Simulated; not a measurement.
Molecular dynamics of CH₆SSiSn (part 1 of 3)

System: CH₆SSiSn.
Method: RKS r2SCAN-D4/def2-SVP.

It belongs to a series of runs on one base structure; here: dynamics from the highest image of the converged band. Figures and captions count atoms from 1; the log counts them from 0 in places.

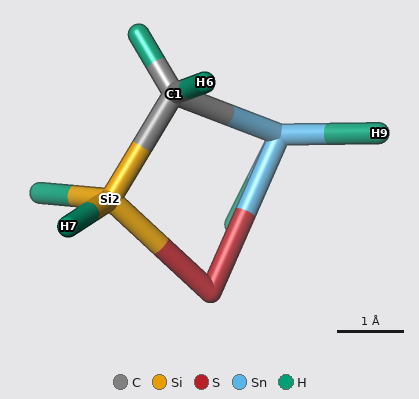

The structure as given in the input (stick view, seen at a tilt; atoms are numbered from 1 in the order of the input). Sticks mark near contacts. Bond lengths as drawn: C–H 1.10 Å, C–Si 1.88 Å, C–Sn 2.20 Å, H–Si 1.50 Å, H–Sn 1.73 to 1.78 Å, S–Si 2.17 Å and S–Sn 2.74 Å.

## Input file
```yaml
crystal:
  periodic: [false, false, false]
  atoms:
    - { symbol: C, position_ang: [-1.009943, 0.421813, -0.16946] }
    - { symbol: Si, position_ang: [-0.17759, -1.257428, -0.359229] }
    - { symbol: S, position_ang: [1.659105, -0.965737, 0.757196] }
    - { symbol: Sn, position_ang: [0.814053, 1.586522, 0.241611] }
    - { symbol: H, position_ang: [-1.598321, 0.780931, -1.027561] }
    - { symbol: H, position_ang: [-1.620299, 0.480838, 0.746801] }
    - { symbol: H, position_ang: [-0.929794, -2.431403, 0.180517] }
    - { symbol: H, position_ang: [0.095019, -1.512756, -1.807696] }
    - { symbol: H, position_ang: [0.725084, 2.279046, 1.826939] }
    - { symbol: H, position_ang: [2.125787, 0.566973, -0.386118] }
basis:
  gaussian: { orbitals: def2-SVP }
hamiltonian:
  xc: r2scan
  dispersion: d4
md:
  timestep: 0.5
  n_steps: 200
  ensemble: nve
  temperature: 100.0
  initial_velocities: maxwell_boltzmann
  seed: 5642
```

Run on 2 threads of Intel Xeon (Granite Rapids), 16 GiB of memory available, shared host.

Launched with:
```bash
dft run input.yaml --threads 2 --pin off --max-ram 3072MiB --backend cpu --events-out ev --progress --plain --runs-dir out
```

## Output
```
Engine: dft, x86_64-unknown-linux-gnu
Functional definition: r2SCAN
  parameter k0 = 0.174
  parameter k1 = 0.065
  parameter a1 = 4.9479
  exchange = r2scan_x(k0 = k0, k1 = k1, a1 = a1)
  correlation = r2scan_c
1198 factors; their error is unknown
mean field evaluation 1: about -25664.9136 eV, gradient 5.1e1 eV
mean field evaluation 2: about -25647.5769 eV, gradient 8.2e1 eV
mean field evaluation 4: about -25670.6416 eV, gradient 1.8e1 eV
mean field evaluation 8: about -25671.9010 eV, gradient 2.0e-1 eV
mean field evaluation 16: about -25671.8392 eV, gradient 1.9e-4 eV
mean field -25671.83918227 eV, -943.4226889508 hartree, gradient 4.9e-5 eV, S^2 0.000000; 0 other end points of the search recorded, 0 dependent functions left out
the calculation of the forces begins
reference -25671.83919365 eV, -943.4226893689 hartree; 32, 32 occupied and 74, 74 virtual orbitals, 1198 factors
md step     0: t =     0.00 fs  T =   100.0 K  F+E_penalty+E_count = -25671.90707473 eV  E_kin = 0.103408 eV  conserved = -25671.80366673 eV  (30 SCF iters)
these checks for a lower state are left out or cut short: starts, cluster_reference, orbital_swaps, neighbouring_geometries, increment
1198 factors; their error is unknown
mean field -25671.83692940 eV, -943.4226061596 hartree, gradient 9.7e-6 eV, S^2 0.000000; 0 other end points of the search recorded, 0 dependent functions left out
the calculation of the forces begins
reference -25671.83694077 eV, -943.4226065774 hartree; 32, 32 occupied and 74, 74 virtual orbitals, 1198 factors
md step     1: t =     0.50 fs  T =    97.8 K  F+E_penalty+E_count = -25671.90480331 eV  E_kin = 0.101166 eV  conserved = -25671.80363743 eV  (35 SCF iters)
[... from here on the SCF iterations and repeated set-up lines of each step are left out, up to the last step ...]
md step     2: t =     1.00 fs  T =    92.0 K  F+E_penalty+E_count = -25671.89866186 eV  E_kin = 0.095121 eV  conserved = -25671.80354059 eV  (35 SCF iters)
md step     3: t =     1.50 fs  T =    83.9 K  F+E_penalty+E_count = -25671.89019365 eV  E_kin = 0.086789 eV  conserved = -25671.80340418 eV  (35 SCF iters)
md step     4: t =     2.00 fs  T =    75.7 K  F+E_penalty+E_count = -25671.88154321 eV  E_kin = 0.078269 eV  conserved = -25671.80327440 eV  (35 SCF iters)
md step     5: t =     2.50 fs  T =    69.2 K  F+E_penalty+E_count = -25671.87473816 eV  E_kin = 0.071540 eV  conserved = -25671.80319776 eV  (35 SCF iters)
md step     6: t =     3.00 fs  T =    65.5 K  F+E_penalty+E_count = -25671.87097443 eV  E_kin = 0.067775 eV  conserved = -25671.80319991 eV  (35 SCF iters)
md step     7: t =     3.50 fs  T =    64.7 K  F+E_penalty+E_count = -25671.87022594 eV  E_kin = 0.066952 eV  conserved = -25671.80327360 eV  (35 SCF iters)
md step     8: t =     4.00 fs  T =    65.7 K  F+E_penalty+E_count = -25671.87135800 eV  E_kin = 0.067976 eV  conserved = -25671.80338176 eV  (35 SCF iters)
md step     9: t =     4.50 fs  T =    66.9 K  F+E_penalty+E_count = -25671.87267873 eV  E_kin = 0.069200 eV  conserved = -25671.80347861 eV  (35 SCF iters)
md step    10: t =     5.00 fs  T =    66.8 K  F+E_penalty+E_count = -25671.87264455 eV  E_kin = 0.069114 eV  conserved = -25671.80353025 eV  (35 SCF iters)
md step    11: t =     5.50 fs  T =    64.7 K  F+E_penalty+E_count = -25671.87040929 eV  E_kin = 0.066886 eV  conserved = -25671.80352287 eV  (35 SCF iters)
md step    12: t =     6.00 fs  T =    60.5 K  F+E_penalty+E_count = -25671.86604289 eV  E_kin = 0.062577 eV  conserved = -25671.80346606 eV  (35 SCF iters)
md step    13: t =     6.50 fs  T =    55.1 K  F+E_penalty+E_count = -25671.86039972 eV  E_kin = 0.057017 eV  conserved = -25671.80338309 eV  (35 SCF iters)
md step    14: t =     7.00 fs  T =    49.8 K  F+E_penalty+E_count = -25671.85475943 eV  E_kin = 0.051458 eV  conserved = -25671.80330186 eV  (35 SCF iters)
md step    15: t =     7.50 fs  T =    45.6 K  F+E_penalty+E_count = -25671.85039014 eV  E_kin = 0.047144 eV  conserved = -25671.80324638 eV  (35 SCF iters)
md step    16: t =     8.00 fs  T =    43.5 K  F+E_penalty+E_count = -25671.84816455 eV  E_kin = 0.044932 eV  conserved = -25671.80323207 eV  (35 SCF iters)
md step    17: t =     8.50 fs  T =    43.6 K  F+E_penalty+E_count = -25671.84830987 eV  E_kin = 0.045046 eV  conserved = -25671.80326377 eV  (31 SCF iters)
md step    18: t =     9.00 fs  T =    45.4 K  F+E_penalty+E_count = -25671.85032986 eV  E_kin = 0.046995 eV  conserved = -25671.80333475 eV  (35 SCF iters)
md step    19: t =     9.50 fs  T =    48.0 K  F+E_penalty+E_count = -25671.85311109 eV  E_kin = 0.049683 eV  conserved = -25671.80342825 eV  (35 SCF iters)
md step    20: t =    10.00 fs  T =    50.0 K  F+E_penalty+E_count = -25671.85519728 eV  E_kin = 0.051679 eV  conserved = -25671.80351858 eV  (35 SCF iters)
md step    21: t =    10.50 fs  T =    49.9 K  F+E_penalty+E_count = -25671.85519562 eV  E_kin = 0.051618 eV  conserved = -25671.80357716 eV  (35 SCF iters)
md step    22: t =    11.00 fs  T =    47.0 K  F+E_penalty+E_count = -25671.85222923 eV  E_kin = 0.048650 eV  conserved = -25671.80357938 eV  (35 SCF iters)
md step    23: t =    11.50 fs  T =    41.4 K  F+E_penalty+E_count = -25671.84631238 eV  E_kin = 0.042797 eV  conserved = -25671.80351579 eV  (35 SCF iters)
md step    24: t =    12.00 fs  T =    33.9 K  F+E_penalty+E_count = -25671.83848884 eV  E_kin = 0.035090 eV  conserved = -25671.80339873 eV  (34 SCF iters)
md step    25: t =    12.50 fs  T =    26.5 K  F+E_penalty+E_count = -25671.83061951 eV  E_kin = 0.027355 eV  conserved = -25671.80326431 eV  (34 SCF iters)
md step    26: t =    13.00 fs  T =    20.9 K  F+E_penalty+E_count = -25671.82481537 eV  E_kin = 0.021655 eV  conserved = -25671.80316055 eV  (34 SCF iters)
md step    27: t =    13.50 fs  T =    18.9 K  F+E_penalty+E_count = -25671.82269589 eV  E_kin = 0.019569 eV  conserved = -25671.80312730 eV  (26 SCF iters)
md step    28: t =    14.00 fs  T =    20.9 K  F+E_penalty+E_count = -25671.82477953 eV  E_kin = 0.021602 eV  conserved = -25671.80317714 eV  (27 SCF iters)
md step    29: t =    14.50 fs  T =    26.1 K  F+E_penalty+E_count = -25671.83029192 eV  E_kin = 0.027003 eV  conserved = -25671.80328911 eV  (26 SCF iters)
md step    30: t =    15.00 fs  T =    32.9 K  F+E_penalty+E_count = -25671.83748388 eV  E_kin = 0.034064 eV  conserved = -25671.80341973 eV  (34 SCF iters)
md step    31: t =    15.50 fs  T =    39.4 K  F+E_penalty+E_count = -25671.84429878 eV  E_kin = 0.040776 eV  conserved = -25671.80352326 eV  (34 SCF iters)
md step    32: t =    16.00 fs  T =    44.0 K  F+E_penalty+E_count = -25671.84908221 eV  E_kin = 0.045512 eV  conserved = -25671.80356984 eV  (35 SCF iters)
md step    33: t =    16.50 fs  T =    45.9 K  F+E_penalty+E_count = -25671.85105647 eV  E_kin = 0.047503 eV  conserved = -25671.80355328 eV  (35 SCF iters)
md step    34: t =    17.00 fs  T =    45.4 K  F+E_penalty+E_count = -25671.85043401 eV  E_kin = 0.046947 eV  conserved = -25671.80348745 eV  (35 SCF iters)
md step    35: t =    17.50 fs  T =    43.3 K  F+E_penalty+E_count = -25671.84820953 eV  E_kin = 0.044811 eV  conserved = -25671.80339817 eV  (35 SCF iters)
md step    36: t =    18.00 fs  T =    41.0 K  F+E_penalty+E_count = -25671.84576048 eV  E_kin = 0.042447 eV  conserved = -25671.80331376 eV  (32 SCF iters)
md step    37: t =    18.50 fs  T =    39.8 K  F+E_penalty+E_count = -25671.84440360 eV  E_kin = 0.041146 eV  conserved = -25671.80325783 eV  (35 SCF iters)
md step    38: t =    19.00 fs  T =    40.4 K  F+E_penalty+E_count = -25671.84502081 eV  E_kin = 0.041777 eV  conserved = -25671.80324339 eV  (35 SCF iters)
md step    39: t =    19.50 fs  T =    43.1 K  F+E_penalty+E_count = -25671.84783211 eV  E_kin = 0.044557 eV  conserved = -25671.80327481 eV  (35 SCF iters)
md step    40: t =    20.00 fs  T =    47.4 K  F+E_penalty+E_count = -25671.85233742 eV  E_kin = 0.048994 eV  conserved = -25671.80334331 eV  (35 SCF iters)
md step    41: t =    20.50 fs  T =    52.2 K  F+E_penalty+E_count = -25671.85745168 eV  E_kin = 0.054020 eV  conserved = -25671.80343127 eV  (35 SCF iters)
md step    42: t =    21.00 fs  T =    56.4 K  F+E_penalty+E_count = -25671.86180353 eV  E_kin = 0.058292 eV  conserved = -25671.80351162 eV  (35 SCF iters)
md step    43: t =    21.50 fs  T =    58.6 K  F+E_penalty+E_count = -25671.86415993 eV  E_kin = 0.060604 eV  conserved = -25671.80355585 eV  (35 SCF iters)
md step    44: t =    22.00 fs  T =    58.3 K  F+E_penalty+E_count = -25671.86387090 eV  E_kin = 0.060328 eV  conserved = -25671.80354244 eV  (35 SCF iters)
md step    45: t =    22.50 fs  T =    55.8 K  F+E_penalty+E_count = -25671.86119420 eV  E_kin = 0.057727 eV  conserved = -25671.80346747 eV  (35 SCF iters)
md step    46: t =    23.00 fs  T =    52.2 K  F+E_penalty+E_count = -25671.85734317 eV  E_kin = 0.053992 eV  conserved = -25671.80335068 eV  (36 SCF iters)
md step    47: t =    23.50 fs  T =    49.3 K  F+E_penalty+E_count = -25671.85416772 eV  E_kin = 0.050936 eV  conserved = -25671.80323191 eV  (35 SCF iters)
md step    48: t =    24.00 fs  T =    48.7 K  F+E_penalty+E_count = -25671.85352679 eV  E_kin = 0.050369 eV  conserved = -25671.80315743 eV  (36 SCF iters)
md step    49: t =    24.50 fs  T =    51.7 K  F+E_penalty+E_count = -25671.85657986 eV  E_kin = 0.053422 eV  conserved = -25671.80315797 eV  (34 SCF iters)
md step    50: t =    25.00 fs  T =    58.1 K  F+E_penalty+E_count = -25671.86331803 eV  E_kin = 0.060084 eV  conserved = -25671.80323357 eV  (35 SCF iters)
md step    51: t =    25.50 fs  T =    66.9 K  F+E_penalty+E_count = -25671.87256345 eV  E_kin = 0.069210 eV  conserved = -25671.80335371 eV  (34 SCF iters)
md step    52: t =    26.00 fs  T =    76.4 K  F+E_penalty+E_count = -25671.88243695 eV  E_kin = 0.078965 eV  conserved = -25671.80347215 eV  (34 SCF iters)
md step    53: t =    26.50 fs  T =    84.6 K  F+E_penalty+E_count = -25671.89106825 eV  E_kin = 0.087520 eV  conserved = -25671.80354794 eV  (34 SCF iters)
md step    54: t =    27.00 fs  T =    90.6 K  F+E_penalty+E_count = -25671.89723678 eV  E_kin = 0.093677 eV  conserved = -25671.80356003 eV  (35 SCF iters)
md step    55: t =    27.50 fs  T =    94.0 K  F+E_penalty+E_count = -25671.90071590 eV  E_kin = 0.097206 eV  conserved = -25671.80350956 eV  (31 SCF iters)
md step    56: t =    28.00 fs  T =    95.6 K  F+E_penalty+E_count = -25671.90226328 eV  E_kin = 0.098847 eV  conserved = -25671.80341583 eV  (34 SCF iters)
md step    57: t =    28.50 fs  T =    96.7 K  F+E_penalty+E_count = -25671.90333210 eV  E_kin = 0.100026 eV  conserved = -25671.80330599 eV  (34 SCF iters)
md step    58: t =    29.00 fs  T =    99.1 K  F+E_penalty+E_count = -25671.90564856 eV  E_kin = 0.102443 eV  conserved = -25671.80320588 eV  (33 SCF iters)
md step    59: t =    29.50 fs  T =   104.1 K  F+E_penalty+E_count = -25671.91079344 eV  E_kin = 0.107658 eV  conserved = -25671.80313580 eV  (33 SCF iters)
md step    60: t =    30.00 fs  T =   112.9 K  F+E_penalty+E_count = -25671.91987820 eV  E_kin = 0.116772 eV  conserved = -25671.80310640 eV  (33 SCF iters)
md step    61: t =    30.50 fs  T =   126.0 K  F+E_penalty+E_count = -25671.93337341 eV  E_kin = 0.130256 eV  conserved = -25671.80311778 eV  (33 SCF iters)
md step    62: t =    31.00 fs  T =   143.1 K  F+E_penalty+E_count = -25671.95111032 eV  E_kin = 0.147951 eV  conserved = -25671.80315937 eV  (33 SCF iters)
md step    63: t =    31.50 fs  T =   163.7 K  F+E_penalty+E_count = -25671.97245570 eV  E_kin = 0.169244 eV  conserved = -25671.80321165 eV  (33 SCF iters)
md step    64: t =    32.00 fs  T =   187.0 K  F+E_penalty+E_count = -25671.99663121 eV  E_kin = 0.193381 eV  conserved = -25671.80325028 eV  (34 SCF iters)
md step    65: t =    32.50 fs  T =   212.6 K  F+E_penalty+E_count = -25672.02310679 eV  E_kin = 0.219853 eV  conserved = -25671.80325377 eV  (32 SCF iters)
md step    66: t =    33.00 fs  T =   240.5 K  F+E_penalty+E_count = -25672.05194171 eV  E_kin = 0.248727 eV  conserved = -25671.80321474 eV  (32 SCF iters)
md step    67: t =    33.50 fs  T =   271.5 K  F+E_penalty+E_count = -25672.08390393 eV  E_kin = 0.280753 eV  conserved = -25671.80315133 eV  (32 SCF iters)
md step    68: t =    34.00 fs  T =   306.6 K  F+E_penalty+E_count = -25672.12020374 eV  E_kin = 0.317093 eV  conserved = -25671.80311057 eV  (33 SCF iters)
md step    69: t =    34.50 fs  T =   346.8 K  F+E_penalty+E_count = -25672.16178183 eV  E_kin = 0.358618 eV  conserved = -25671.80316425 eV  (32 SCF iters)
md step    70: t =    35.00 fs  T =   391.5 K  F+E_penalty+E_count = -25672.20826314 eV  E_kin = 0.404877 eV  conserved = -25671.80338578 eV  (32 SCF iters)
md step    71: t =    35.50 fs  T =   438.2 K  F+E_penalty+E_count = -25672.25691561 eV  E_kin = 0.453096 eV  conserved = -25671.80381932 eV  (32 SCF iters)
md step    72: t =    36.00 fs  T =   481.2 K  F+E_penalty+E_count = -25672.30209481 eV  E_kin = 0.497650 eV  conserved = -25671.80444446 eV  (31 SCF iters)
md step    73: t =    36.50 fs  T =   513.1 K  F+E_penalty+E_count = -25672.33570788 eV  E_kin = 0.530575 eV  conserved = -25671.80513306 eV  (30 SCF iters)
md step    74: t =    37.00 fs  T =   525.7 K  F+E_penalty+E_count = -25672.34922941 eV  E_kin = 0.543592 eV  conserved = -25671.80563694 eV  (31 SCF iters)
md step    75: t =    37.50 fs  T =   514.4 K  F+E_penalty+E_count = -25672.33749446 eV  E_kin = 0.531889 eV  conserved = -25671.80560536 eV  (31 SCF iters)
md step    76: t =    38.00 fs  T =   482.4 K  F+E_penalty+E_count = -25672.30361549 eV  E_kin = 0.498839 eV  conserved = -25671.80477625 eV  (31 SCF iters)
md step    77: t =    38.50 fs  T =   443.9 K  F+E_penalty+E_count = -25672.26231072 eV  E_kin = 0.459040 eV  conserved = -25671.80327036 eV  (30 SCF iters)
md step    78: t =    39.00 fs  T =   421.3 K  F+E_penalty+E_count = -25672.23743282 eV  E_kin = 0.435647 eV  conserved = -25671.80178611 eV  (30 SCF iters)
md step    79: t =    39.50 fs  T =   435.4 K  F+E_penalty+E_count = -25672.25149892 eV  E_kin = 0.450242 eV  conserved = -25671.80125720 eV  (30 SCF iters)
md step    80: t =    40.00 fs  T =   493.4 K  F+E_penalty+E_count = -25672.31235759 eV  E_kin = 0.510260 eV  conserved = -25671.80209735 eV  (28 SCF iters)
md step    81: t =    40.50 fs  T =   583.7 K  F+E_penalty+E_count = -25672.40744178 eV  E_kin = 0.603627 eV  conserved = -25671.80381517 eV  (31 SCF iters)
md step    82: t =    41.00 fs  T =   682.1 K  F+E_penalty+E_count = -25672.51078989 eV  E_kin = 0.705312 eV  conserved = -25671.80547782 eV  (30 SCF iters)
md step    83: t =    41.50 fs  T =   764.1 K  F+E_penalty+E_count = -25672.59658157 eV  E_kin = 0.790155 eV  conserved = -25671.80642667 eV  (31 SCF iters, 3 dispersion substeps)
md step    84: t =    42.00 fs  T =   814.8 K  F+E_penalty+E_count = -25672.64909066 eV  E_kin = 0.842525 eV  conserved = -25671.80656582 eV  (30 SCF iters, 3 dispersion substeps)
md step    85: t =    42.50 fs  T =   830.3 K  F+E_penalty+E_count = -25672.66475260 eV  E_kin = 0.858619 eV  conserved = -25671.80613327 eV  (31 SCF iters, 3 dispersion substeps)
md step    86: t =    43.00 fs  T =   815.8 K  F+E_penalty+E_count = -25672.64899524 eV  E_kin = 0.843560 eV  conserved = -25671.80543513 eV  (31 SCF iters, 3 dispersion substeps)
md step    87: t =    43.50 fs  T =   780.6 K  F+E_penalty+E_count = -25672.61185422 eV  E_kin = 0.807174 eV  conserved = -25671.80468015 eV  (31 SCF iters, 3 dispersion substeps)
md step    88: t =    44.00 fs  T =   735.7 K  F+E_penalty+E_count = -25672.56471048 eV  E_kin = 0.760729 eV  conserved = -25671.80398107 eV  (31 SCF iters, 3 dispersion substeps)
md step    89: t =    44.50 fs  T =   691.4 K  F+E_penalty+E_count = -25672.51840523 eV  E_kin = 0.715012 eV  conserved = -25671.80339274 eV  (31 SCF iters, 3 dispersion substeps)
md step    90: t =    45.00 fs  T =   656.9 K  F+E_penalty+E_count = -25672.48223316 eV  E_kin = 0.679283 eV  conserved = -25671.80294998 eV  (31 SCF iters, 3 dispersion substeps)
md step    91: t =    45.50 fs  T =   638.8 K  F+E_penalty+E_count = -25672.46328805 eV  E_kin = 0.660608 eV  conserved = -25671.80268033 eV  (31 SCF iters, 3 dispersion substeps)
md step    92: t =    46.00 fs  T =   641.5 K  F+E_penalty+E_count = -25672.46595649 eV  E_kin = 0.663357 eV  conserved = -25671.80259939 eV  (31 SCF iters, 3 dispersion substeps)
md step    93: t =    46.50 fs  T =   666.2 K  F+E_penalty+E_count = -25672.49163082 eV  E_kin = 0.688929 eV  conserved = -25671.80270136 eV  (31 SCF iters, 3 dispersion substeps)
md step    94: t =    47.00 fs  T =   711.6 K  F+E_penalty+E_count = -25672.53877294 eV  E_kin = 0.735814 eV  conserved = -25671.80295930 eV  (31 SCF iters, 3 dispersion substeps)
md step    95: t =    47.50 fs  T =   773.6 K  F+E_penalty+E_count = -25672.60331859 eV  E_kin = 0.799980 eV  conserved = -25671.80333843 eV  (31 SCF iters, 3 dispersion substeps)
md step    96: t =    48.00 fs  T =   846.6 K  F+E_penalty+E_count = -25672.67923191 eV  E_kin = 0.875421 eV  conserved = -25671.80381088 eV  (31 SCF iters, 3 dispersion substeps)
md step    97: t =    48.50 fs  T =   923.1 K  F+E_penalty+E_count = -25672.75897292 eV  E_kin = 0.954610 eV  conserved = -25671.80436278 eV  (31 SCF iters, 3 dispersion substeps)
md step    98: t =    49.00 fs  T =   994.9 K  F+E_penalty+E_count = -25672.83378870 eV  E_kin = 1.028806 eV  conserved = -25671.80498241 eV  (31 SCF iters, 3 dispersion substeps)
md step    99: t =    49.50 fs  T =  1052.5 K  F+E_penalty+E_count = -25672.89403648 eV  E_kin = 1.088421 eV  conserved = -25671.80561579 eV  (31 SCF iters, 3 dispersion substeps)
md step   100: t =    50.00 fs  T =  1086.9 K  F+E_penalty+E_count = -25672.93011184 eV  E_kin = 1.123987 eV  conserved = -25671.80612460 eV  (31 SCF iters, 3 dispersion substeps)
md step   101: t =    50.50 fs  T =  1091.2 K  F+E_penalty+E_count = -25672.93461300 eV  E_kin = 1.128350 eV  conserved = -25671.80626310 eV  (31 SCF iters, 3 dispersion substeps)
md step   102: t =    51.00 fs  T =  1063.9 K  F+E_penalty+E_count = -25672.90593829 eV  E_kin = 1.100183 eV  conserved = -25671.80575507 eV  (31 SCF iters, 3 dispersion substeps)
md step   103: t =    51.50 fs  T =  1013.1 K  F+E_penalty+E_count = -25672.85211596 eV  E_kin = 1.047598 eV  conserved = -25671.80451780 eV  (31 SCF iters, 3 dispersion substeps)
md step   104: t =    52.00 fs  T =   956.1 K  F+E_penalty+E_count = -25672.79161950 eV  E_kin = 0.988701 eV  conserved = -25671.80291891 eV  (31 SCF iters, 3 dispersion substeps)
md step   105: t =    52.50 fs  T =   914.7 K  F+E_penalty+E_count = -25672.74764336 eV  E_kin = 0.945862 eV  conserved = -25671.80178090 eV  (29 SCF iters, 3 dispersion substeps)
md step   106: t =    53.00 fs  T =   903.8 K  F+E_penalty+E_count = -25672.73643477 eV  E_kin = 0.934617 eV  conserved = -25671.80181780 eV  (31 SCF iters, 3 dispersion substeps)
md step   107: t =    53.50 fs  T =   922.9 K  F+E_penalty+E_count = -25672.75735814 eV  E_kin = 0.954350 eV  conserved = -25671.80300784 eV  (30 SCF iters, 3 dispersion substeps)
md step   108: t =    54.00 fs  T =   956.0 K  F+E_penalty+E_count = -25672.79322852 eV  E_kin = 0.988630 eV  conserved = -25671.80459806 eV  (31 SCF iters, 3 dispersion substeps)
```

The r2SCAN-D4/def2-SVP dynamics run behind this (10 atoms in its input) took 7.5 min of wall time on 2 threads of Intel Xeon 6975P-C (Granite Rapids). The machine was shared with other jobs. The program was a development build.
